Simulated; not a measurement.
# H started in the widest void in zincblende GaP, 65 atoms, charge +1

How high is the barrier for this jump? The start is relaxed, a band joins it to the far end, and PBEsol and HSE06 are the levels used.

Method: density functional theory, PAW datasets, plane waves.

**1. The system as built**

65 atoms (32 Ga, 32 P, 1 H); a = 10.877 Å, b = 10.877 Å, c = 10.877 Å, α = 90.00°, β = 90.00°, γ = 90.00°. All atoms were shaken off their sites by about 0.02 Å along each axis. Defect site 1: (0.375, 0.375, 0.375).

Steps to follow: (2) PBEsol relaxation at the single k point (¼, ¼, ¼), on 1 × NVIDIA GB200 with 8 threads of Arm Neoverse-V2; (3) HSE06 single point at the single k point (¼, ¼, ¼), on 1 × NVIDIA GB200 with 8 threads of Arm Neoverse-V2; (4) PBEsol band at the single k point (¼, ¼, ¼), on 1 × NVIDIA GB200 with 8 threads of Arm Neoverse-V2; (5) HSE06 single point at the single k point (¼, ¼, ¼), on 1 × NVIDIA GB200 with 8 threads of Arm Neoverse-V2.

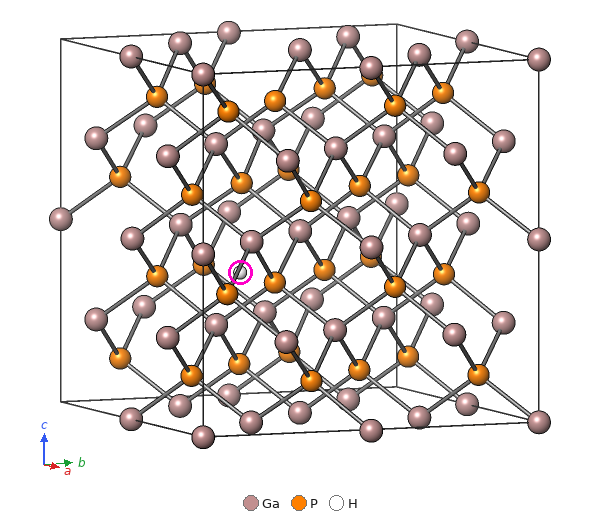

The starting cell, seen slightly off an axis (gallium pink, phosphorus orange, hydrogen white). Rings mark the defect. Atoms on faces are repeated.

**2. PBEsol relaxation in the fixed cell**

The input, in.yaml:

```yaml
crystal:
  lattice:
    - [10.876976, 0.000000, 0.000000]
    - [0.000000, 10.876976, 0.000000]
    - [0.000000, 0.000000, 10.876976]
  atoms:
    - { symbol: Ga, position: [0.995996, 0.001941, 0.998868] }
    - { symbol: Ga, position: [0.998300, 0.001207, 0.503272] }
    - { symbol: Ga, position: [0.003364, 0.499310, 0.997203] }
    - { symbol: Ga, position: [0.999858, 0.501660, 0.502026] }
    - { symbol: Ga, position: [0.498696, 0.998642, 0.000328] }
    - { symbol: Ga, position: [0.500593, 0.001323, 0.498486] }
    - { symbol: Ga, position: [0.500030, 0.500267, 0.997726] }
    - { symbol: Ga, position: [0.501315, 0.500809, 0.498683] }
    - { symbol: Ga, position: [0.252274, 0.248519, 0.002833] }
    - { symbol: Ga, position: [0.252606, 0.250350, 0.502443] }
    - { symbol: Ga, position: [0.249138, 0.750151, 0.999504] }
    - { symbol: Ga, position: [0.254204, 0.749471, 0.500586] }
    - { symbol: Ga, position: [0.747729, 0.249980, 0.005486] }
    - { symbol: Ga, position: [0.749897, 0.250766, 0.503574] }
    - { symbol: Ga, position: [0.749834, 0.750040, 0.998352] }
    - { symbol: Ga, position: [0.753397, 0.750316, 0.502280] }
    - { symbol: Ga, position: [0.250374, 0.999686, 0.251250] }
    - { symbol: Ga, position: [0.251189, 0.999655, 0.750842] }
    - { symbol: Ga, position: [0.252457, 0.500764, 0.251040] }
    - { symbol: Ga, position: [0.248509, 0.498149, 0.751690] }
    - { symbol: Ga, position: [0.749850, 0.000887, 0.249399] }
    - { symbol: Ga, position: [0.750292, 0.001216, 0.749729] }
    - { symbol: Ga, position: [0.751014, 0.498690, 0.250125] }
    - { symbol: Ga, position: [0.753597, 0.499900, 0.751309] }
    - { symbol: Ga, position: [0.999344, 0.248492, 0.251583] }
    - { symbol: Ga, position: [0.998524, 0.252997, 0.751049] }
    - { symbol: Ga, position: [0.000984, 0.747734, 0.251534] }
    - { symbol: Ga, position: [0.996763, 0.752166, 0.749293] }
    - { symbol: Ga, position: [0.503993, 0.249532, 0.250665] }
    - { symbol: Ga, position: [0.500640, 0.250314, 0.748795] }
    - { symbol: Ga, position: [0.500795, 0.749409, 0.249686] }
    - { symbol: Ga, position: [0.500475, 0.751364, 0.749573] }
    - { symbol: P, position: [0.121101, 0.125833, 0.126125] }
    - { symbol: P, position: [0.124890, 0.124087, 0.627138] }
    - { symbol: P, position: [0.125983, 0.627236, 0.123913] }
    - { symbol: P, position: [0.124163, 0.625494, 0.625810] }
    - { symbol: P, position: [0.623532, 0.125165, 0.126953] }
    - { symbol: P, position: [0.626358, 0.125765, 0.626539] }
    - { symbol: P, position: [0.622789, 0.625055, 0.122586] }
    - { symbol: P, position: [0.623957, 0.626022, 0.630036] }
    - { symbol: P, position: [0.373793, 0.373026, 0.125018] }
    - { symbol: P, position: [0.380255, 0.377804, 0.624137] }
    - { symbol: P, position: [0.374209, 0.875787, 0.124829] }
    - { symbol: P, position: [0.377092, 0.874846, 0.625015] }
    - { symbol: P, position: [0.874489, 0.375922, 0.126651] }
    - { symbol: P, position: [0.875391, 0.374093, 0.622965] }
    - { symbol: P, position: [0.876716, 0.872446, 0.123521] }
    - { symbol: P, position: [0.873922, 0.875086, 0.625954] }
    - { symbol: P, position: [0.376841, 0.127722, 0.377526] }
    - { symbol: P, position: [0.374325, 0.128007, 0.871768] }
    - { symbol: P, position: [0.377574, 0.625383, 0.374490] }
    - { symbol: P, position: [0.374399, 0.627302, 0.874604] }
    - { symbol: P, position: [0.875321, 0.124923, 0.376556] }
    - { symbol: P, position: [0.875654, 0.128314, 0.879771] }
    - { symbol: P, position: [0.873652, 0.625378, 0.376091] }
    - { symbol: P, position: [0.874440, 0.625116, 0.875505] }
    - { symbol: P, position: [0.122859, 0.373826, 0.374314] }
    - { symbol: P, position: [0.124576, 0.377143, 0.873188] }
    - { symbol: P, position: [0.122524, 0.871830, 0.375682] }
    - { symbol: P, position: [0.124676, 0.874484, 0.876020] }
    - { symbol: P, position: [0.625380, 0.372453, 0.374013] }
    - { symbol: P, position: [0.625670, 0.373194, 0.874574] }
    - { symbol: P, position: [0.625463, 0.876184, 0.376383] }
    - { symbol: P, position: [0.625053, 0.873409, 0.876107] }
    - { symbol: H, position: [0.373302, 0.376186, 0.377011] }
  symmetry: { detect: false }
kpoints:
  mp_grid: { grid: [1, 1, 1], shift: [0.25, 0.25, 0.25] }
hamiltonian:
  xc: pbesol
total_charge: 1
scf:
  occupations: { method: fermi_dirac, width: 0.01 }
relax:
  f_tol: 0.03
  max_steps: 80
  escape_saddle: false
  adjacent_minimum: "off"
output:
  forces: true
  eigenvalues: true
  populations: true
  charged_corrections: { epsilon: 11.1 }
```

Launch:

```bash
dft run in.yaml --threads 8 --pin off --max-ram 118750MiB --runs-dir r --events-out ev --progress --plain --backend cuda --devices 0, --max-vram 170GiB
```

Only the run's report was kept, not its log:

```
                           item             value
                    plane waves             25269
                       k points                 1
                          bands               353
                      electrons               576
SCF iterations of the last step                 7
               free energy (eV)      -143511.7898
        E at zero smearing (eV)      -143511.7898
              Fermi energy (eV)             7.688
           largest force (eV/Å)  0.034 on atom 65
             monopole term (eV)             0.169
```

It took 11 s on 1 × NVIDIA GB200 with 8 threads of Arm Neoverse-V2, shared host; peak host memory 2 GiB.

Step by step:

```
accepted step  energy change (eV)  largest force component (eV/Å)  SCF cycles
            1               0.000                           0.639          10
            2              -0.313                           0.245           9
            3              -0.425                           0.389           8
            4              -0.559                           0.651           7
            5              -0.758                           0.883           5
            6              -1.028                           1.102           4
            7              -1.374                           1.326           4
            8              -1.701                           1.010           4
            9              -1.855                           0.493           4
           10              -1.934                           0.168           5
           11              -1.995                           0.252           6
           12              -2.044                           0.238           6
           13              -2.076                           0.211           5
           14              -2.087                           0.073           5
           15              -2.089                           0.023           7
```

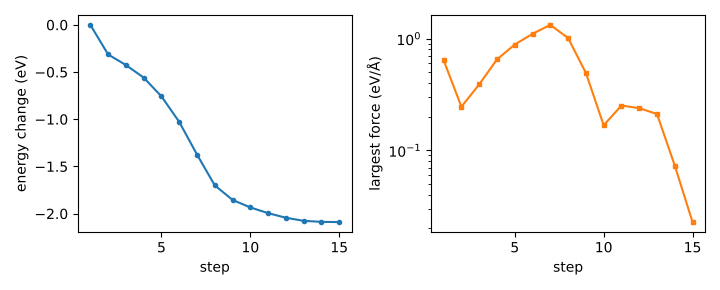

Energy and largest force component along the relaxation.

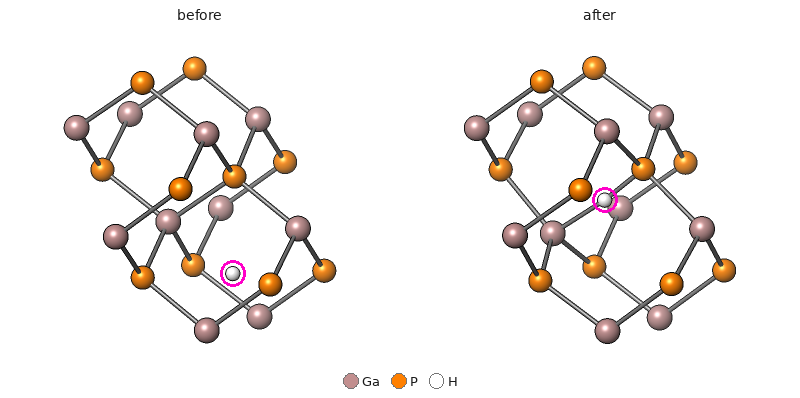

The atoms within about 4 Å of the defect, before and after. The placed atom is ringed.

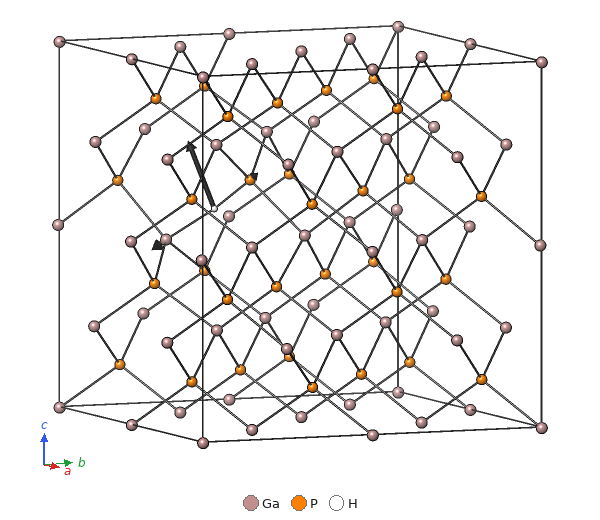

The relaxed cell; black arrows show the larger shifts of the atoms.

Neighbours of the placed atom H65, before and after:

```
atom  before (Å)  after (Å)  own shift (Å)
 P42       2.689      1.449          0.324
Ga10       2.336      1.835          0.591
 Ga8       2.351      2.956          0.127
Ga30       4.488      3.025          0.104
Ga20       4.496      3.056          0.107
 P49       2.703      3.060          0.128
 P57       2.724      3.095          0.086
 P34       4.714      3.174          0.055
```

At the single k point (¼, ¼, ¼) the filled levels end at 6.843 eV and the empty ones begin at 8.527 eV, a spacing of 1.68 eV.

**3. HSE06 single point**

The input, in.yaml:

```yaml
crystal:
  lattice:
    - [10.876976, 0.000000, 0.000000]
    - [0.000000, 10.876976, 0.000000]
    - [0.000000, 0.000000, 10.876976]
  atoms:
    - { symbol: Ga, position: [0.000553, 0.000652, 0.997030] }
    - { symbol: Ga, position: [0.997558, 0.997651, 0.496211] }
    - { symbol: Ga, position: [0.001489, 0.501424, 0.998116] }
    - { symbol: Ga, position: [0.999238, 0.501265, 0.499416] }
    - { symbol: Ga, position: [0.501304, 0.001587, 0.998089] }
    - { symbol: Ga, position: [0.501029, 0.999515, 0.499462] }
    - { symbol: Ga, position: [0.501987, 0.502094, 0.999131] }
    - { symbol: Ga, position: [0.509041, 0.509137, 0.495876] }
    - { symbol: Ga, position: [0.250810, 0.250870, 0.997581] }
    - { symbol: Ga, position: [0.221165, 0.221569, 0.468741] }
    - { symbol: Ga, position: [0.250650, 0.751785, 0.998549] }
    - { symbol: Ga, position: [0.250829, 0.751007, 0.497395] }
    - { symbol: Ga, position: [0.751870, 0.250691, 0.998839] }
    - { symbol: Ga, position: [0.750892, 0.250905, 0.497405] }
    - { symbol: Ga, position: [0.751377, 0.751514, 0.998114] }
    - { symbol: Ga, position: [0.752437, 0.752632, 0.497185] }
    - { symbol: Ga, position: [0.249427, 0.997227, 0.243773] }
    - { symbol: Ga, position: [0.253053, 0.999438, 0.748077] }
    - { symbol: Ga, position: [0.253106, 0.501210, 0.246413] }
    - { symbol: Ga, position: [0.247977, 0.507727, 0.754065] }
    - { symbol: Ga, position: [0.750421, 0.000739, 0.247320] }
    - { symbol: Ga, position: [0.751169, 0.001472, 0.747910] }
    - { symbol: Ga, position: [0.751079, 0.501320, 0.247995] }
    - { symbol: Ga, position: [0.752806, 0.502248, 0.748927] }
    - { symbol: Ga, position: [0.997277, 0.249579, 0.243907] }
    - { symbol: Ga, position: [0.999193, 0.253033, 0.748084] }
    - { symbol: Ga, position: [0.000605, 0.750509, 0.247278] }
    - { symbol: Ga, position: [0.001404, 0.751404, 0.747942] }
    - { symbol: Ga, position: [0.500973, 0.253120, 0.246467] }
    - { symbol: Ga, position: [0.508109, 0.248463, 0.754489] }
    - { symbol: Ga, position: [0.501236, 0.751304, 0.248013] }
    - { symbol: Ga, position: [0.502081, 0.752819, 0.748867] }
    - { symbol: P, position: [0.125439, 0.125554, 0.121603] }
    - { symbol: P, position: [0.121167, 0.121289, 0.625198] }
    - { symbol: P, position: [0.126414, 0.625862, 0.123105] }
    - { symbol: P, position: [0.125695, 0.626203, 0.622155] }
    - { symbol: P, position: [0.625704, 0.126475, 0.123182] }
    - { symbol: P, position: [0.626027, 0.125934, 0.622234] }
    - { symbol: P, position: [0.626581, 0.626755, 0.123486] }
    - { symbol: P, position: [0.629911, 0.629988, 0.624910] }
    - { symbol: P, position: [0.375899, 0.376000, 0.121438] }
    - { symbol: P, position: [0.395933, 0.395832, 0.641923] }
    - { symbol: P, position: [0.376846, 0.875113, 0.121686] }
    - { symbol: P, position: [0.375896, 0.874793, 0.622595] }
    - { symbol: P, position: [0.875131, 0.376959, 0.121858] }
    - { symbol: P, position: [0.874669, 0.376007, 0.622594] }
    - { symbol: P, position: [0.876048, 0.876174, 0.122761] }
    - { symbol: P, position: [0.875465, 0.875602, 0.623545] }
    - { symbol: P, position: [0.377599, 0.121127, 0.367841] }
    - { symbol: P, position: [0.375843, 0.126080, 0.872768] }
    - { symbol: P, position: [0.376009, 0.626108, 0.372884] }
    - { symbol: P, position: [0.377705, 0.628681, 0.875206] }
    - { symbol: P, position: [0.875075, 0.125632, 0.372183] }
    - { symbol: P, position: [0.875988, 0.126297, 0.872619] }
    - { symbol: P, position: [0.876063, 0.625974, 0.372781] }
    - { symbol: P, position: [0.877108, 0.626878, 0.873541] }
    - { symbol: P, position: [0.121052, 0.378028, 0.367862] }
    - { symbol: P, position: [0.125813, 0.375789, 0.872802] }
    - { symbol: P, position: [0.125490, 0.875125, 0.372164] }
    - { symbol: P, position: [0.126300, 0.876189, 0.872587] }
    - { symbol: P, position: [0.625937, 0.376049, 0.372882] }
    - { symbol: P, position: [0.629040, 0.377906, 0.875642] }
    - { symbol: P, position: [0.625789, 0.876331, 0.372847] }
    - { symbol: P, position: [0.626683, 0.877136, 0.873512] }
    - { symbol: H, position: [0.323917, 0.320447, 0.558943] }
  symmetry: { detect: false }
kpoints:
  mp_grid: { grid: [1, 1, 1], shift: [0.25, 0.25, 0.25] }
hamiltonian:
  xc: hse06
total_charge: 1
scf:
  occupations: { method: fermi_dirac, width: 0.01 }
output:
  forces: true
  eigenvalues: true
  populations: true
  charged_corrections: { epsilon: 11.1 }
  eigenstates: { kpoints: [[0.25, 0.25, 0.25]], e_range: [-6.0, 6.0], localisation: true }
```

Launch:

```bash
dft run in.yaml --threads 8 --pin off --max-ram 118750MiB --runs-dir r --events-out ev --progress --plain --backend cuda --devices 0, --max-vram 170GiB
```

From the report of the run (the log itself wasn't saved):

```
                   item             value
            plane waves             25269
               k points                 1
                  bands               353
              electrons               576
         SCF iterations                22
   outer exchange loops                 2
       free energy (eV)      -145321.7424
E at zero smearing (eV)      -145321.7424
      Fermi energy (eV)             7.743
   largest force (eV/Å)  0.509 on atom 65
     monopole term (eV)             0.169
```

It took 22 s on 1 × NVIDIA GB200 with 8 threads of Arm Neoverse-V2, shared host; peak host memory 4.1 GiB.

At the single k point (¼, ¼, ¼) the filled levels end at 6.466 eV and the empty ones begin at 9.013 eV, a spacing of 2.55 eV.

Frontier states and how far they spread:

```
level (eV)  spin  filling  atoms sharing it  main element  its share  largest atom
     -0.49  both     2.00              45.9             P       0.71             –
      0.00  both     2.00              51.4             P       0.74             –
      0.00  both     2.00              51.4             P       0.74             –
      2.55  both     0.00              26.3            Ga       0.52   Ga10 (0.13)
      2.82  both     0.00              22.1             P       0.49    P42 (0.12)
      2.89  both     0.00              63.6            Ga       0.53             –
      2.90  both     0.00              63.6            Ga       0.53             –
      2.97  both     0.00              55.0            Ga       0.51             –
```

On these atoms HSE06 leaves forces up to 0.51 eV/Å (on H65), as they were relaxed at another level of theory (and may have been on other k points).

**4. Elastic band between the two sites**

Edit in.yaml of step 3 so:

```diff
@@ -75,3 +75,3 @@
 hamiltonian:
-  xc: hse06
+  xc: pbesol
 total_charge: 1
@@ -79,7 +79,72 @@
   occupations: { method: fermi_dirac, width: 0.01 }
-output:
-  forces: true
-  eigenvalues: true
-  populations: true
-  charged_corrections: { epsilon: 11.1 }
-  eigenstates: { kpoints: [[0.25, 0.25, 0.25]], e_range: [-6.0, 6.0], localisation: true }
+neb:
+  images: 5
+  f_tol: 0.06
+  max_iterations: 90
+  relax_end_points: true
+  final_atoms:
+    - { symbol: Ga, position: [0.000553, 0.000652, 0.997030] }
+    - { symbol: Ga, position: [0.997558, 0.997651, 0.496211] }
+    - { symbol: Ga, position: [0.001489, 0.501424, 0.998116] }
+    - { symbol: Ga, position: [0.999238, 0.501265, 0.499416] }
+    - { symbol: Ga, position: [0.501304, 0.001587, 0.998089] }
+    - { symbol: Ga, position: [0.501029, 0.999515, 0.499462] }
+    - { symbol: Ga, position: [0.501987, 0.502094, 0.999131] }
+    - { symbol: Ga, position: [0.509041, 0.509137, 0.495876] }
+    - { symbol: Ga, position: [0.250810, 0.250870, 0.997581] }
+    - { symbol: Ga, position: [0.221165, 0.221569, 0.468741] }
+    - { symbol: Ga, position: [0.250650, 0.751785, 0.998549] }
+    - { symbol: Ga, position: [0.250829, 0.751007, 0.497395] }
+    - { symbol: Ga, position: [0.751870, 0.250691, 0.998839] }
+    - { symbol: Ga, position: [0.750892, 0.250905, 0.497405] }
+    - { symbol: Ga, position: [0.751377, 0.751514, 0.998114] }
+    - { symbol: Ga, position: [0.752437, 0.752632, 0.497185] }
+    - { symbol: Ga, position: [0.249427, 0.997227, 0.243773] }
+    - { symbol: Ga, position: [0.253053, 0.999438, 0.748077] }
+    - { symbol: Ga, position: [0.253106, 0.501210, 0.246413] }
+    - { symbol: Ga, position: [0.247977, 0.507727, 0.754065] }
+    - { symbol: Ga, position: [0.750421, 0.000739, 0.247320] }
+    - { symbol: Ga, position: [0.751169, 0.001472, 0.747910] }
+    - { symbol: Ga, position: [0.751079, 0.501320, 0.247995] }
+    - { symbol: Ga, position: [0.752806, 0.502248, 0.748927] }
+    - { symbol: Ga, position: [0.997277, 0.249579, 0.243907] }
+    - { symbol: Ga, position: [0.999193, 0.253033, 0.748084] }
+    - { symbol: Ga, position: [0.000605, 0.750509, 0.247278] }
+    - { symbol: Ga, position: [0.001404, 0.751404, 0.747942] }
+    - { symbol: Ga, position: [0.500973, 0.253120, 0.246467] }
+    - { symbol: Ga, position: [0.508109, 0.248463, 0.754489] }
+    - { symbol: Ga, position: [0.501236, 0.751304, 0.248013] }
+    - { symbol: Ga, position: [0.502081, 0.752819, 0.748867] }
+    - { symbol: P, position: [0.125439, 0.125554, 0.121603] }
+    - { symbol: P, position: [0.121167, 0.121289, 0.625198] }
+    - { symbol: P, position: [0.126414, 0.625862, 0.123105] }
+    - { symbol: P, position: [0.125695, 0.626203, 0.622155] }
+    - { symbol: P, position: [0.625704, 0.126475, 0.123182] }
+    - { symbol: P, position: [0.626027, 0.125934, 0.622234] }
+    - { symbol: P, position: [0.626581, 0.626755, 0.123486] }
+    - { symbol: P, position: [0.629911, 0.629988, 0.624910] }
+    - { symbol: P, position: [0.375899, 0.376000, 0.121438] }
+    - { symbol: P, position: [0.395933, 0.395832, 0.641923] }
+    - { symbol: P, position: [0.376846, 0.875113, 0.121686] }
+    - { symbol: P, position: [0.375896, 0.874793, 0.622595] }
+    - { symbol: P, position: [0.875131, 0.376959, 0.121858] }
+    - { symbol: P, position: [0.874669, 0.376007, 0.622594] }
+    - { symbol: P, position: [0.876048, 0.876174, 0.122761] }
+    - { symbol: P, position: [0.875465, 0.875602, 0.623545] }
+    - { symbol: P, position: [0.377599, 0.121127, 0.367841] }
+    - { symbol: P, position: [0.375843, 0.126080, 0.872768] }
+    - { symbol: P, position: [0.376009, 0.626108, 0.372884] }
+    - { symbol: P, position: [0.377705, 0.628681, 0.875206] }
+    - { symbol: P, position: [0.875075, 0.125632, 0.372183] }
+    - { symbol: P, position: [0.875988, 0.126297, 0.872619] }
+    - { symbol: P, position: [0.876063, 0.625974, 0.372781] }
+    - { symbol: P, position: [0.877108, 0.626878, 0.873541] }
+    - { symbol: P, position: [0.121052, 0.378028, 0.367862] }
+    - { symbol: P, position: [0.125813, 0.375789, 0.872802] }
+    - { symbol: P, position: [0.125490, 0.875125, 0.372164] }
+    - { symbol: P, position: [0.126300, 0.876189, 0.872587] }
+    - { symbol: P, position: [0.625937, 0.376049, 0.372882] }
+    - { symbol: P, position: [0.629040, 0.377906, 0.875642] }
+    - { symbol: P, position: [0.625789, 0.876331, 0.372847] }
+    - { symbol: P, position: [0.626683, 0.877136, 0.873512] }
+    - { symbol: H, position: [0.448917, 0.195447, 0.433943] }
```

Launch:

```bash
dft run in.yaml --threads 8 --pin off --max-ram 118750MiB --runs-dir r --events-out ev --progress --plain --backend cuda --devices 0, --max-vram 170GiB
```

Only the run's report was kept, not its log:

```
                           item             value
                    plane waves             25269
                       k points                 1
                          bands               353
                      electrons               576
SCF iterations of the last step                 3
               free energy (eV)      -143511.3539
        E at zero smearing (eV)      -143511.3539
              Fermi energy (eV)             7.629
           largest force (eV/Å)  0.002 on atom 42
```

Run time: 38 s. Hardware: 1 × NVIDIA GB200 with 8 threads of Arm Neoverse-V2, shared host; peak host memory 2.7 GiB.

Images of the final band:

```
image  path (Å)  energy (eV)  H65: x      y  z (Å)
    0      0.00        0.000   3.524  3.487  6.084
    1      0.76        0.068   4.064  3.141  5.822
    2      1.51        0.436   4.245  2.741  5.422
    3      2.36       -0.031   3.997  2.257  5.015
    4      3.20        0.052   3.885  2.586  4.303
    5      4.05        0.052   4.332  2.584  3.855
    6      4.90       -0.093   4.733  2.017  3.513
```

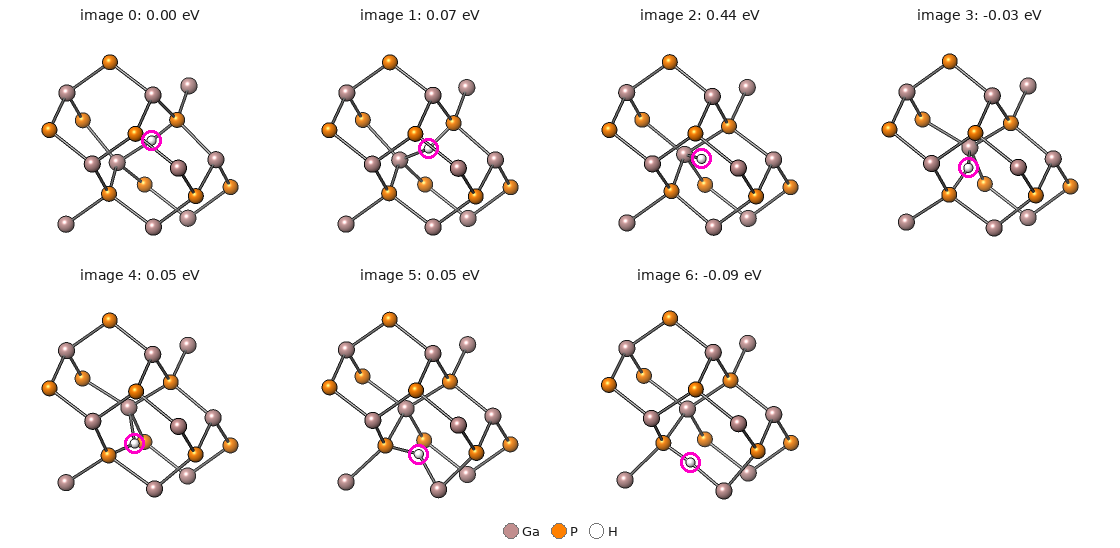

The atoms about the path in each image; H65 is ringed.

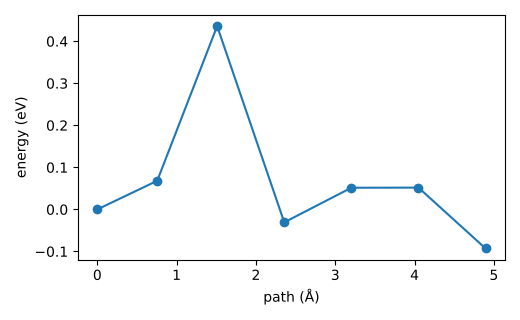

Energy along the path.

At the highest image the nearest atoms to H65 are Ga10 at 1.82 Å, P42 at 1.84 Å, P49 at 1.85 Å, Ga30 at 2.99 Å, Ga8 at 2.99 Å.

The barrier read from these images is 0.44 eV, at the single k point (¼, ¼, ¼) in a cell of 65 atoms; the order of the top was left open.

(Continued in part 2 of 2.)
